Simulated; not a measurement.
# States layer by layer in Ag(110)-(1x2) missing row

The density of states of Ag(110)-(1x2) missing row, projected onto the atoms of each layer (PBEsol, 8 × 20 k-points in the plane). Symbols along the top name the layers, the dashed line is the Fermi level. The brightest or darkest 1 % of values share one colour.

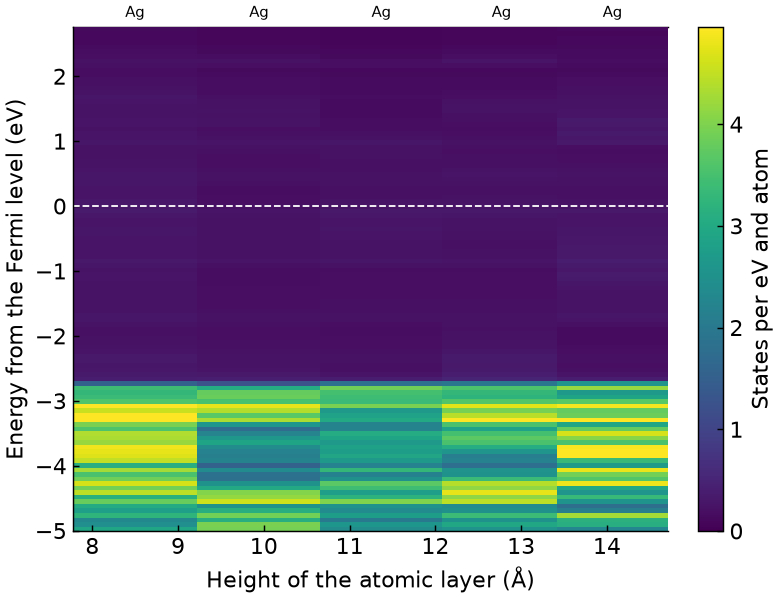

Within 1 eV of the Fermi level the lowest layer holds 0.27 states per eV and atom, the topmost 0.26 and the middle one 0.24. Rows are missing on the upper face alone. Only some of the empty bands were computed, so the map stops below the last of them and may lack states near its top.

Cost of the run (SCF and DOS, PBEsol, Ag, 9 atoms, k-mesh 8×20×1, cutoff 420 eV): 2.2 min of wall time on 4 threads of Arm Neoverse V2, shared host.
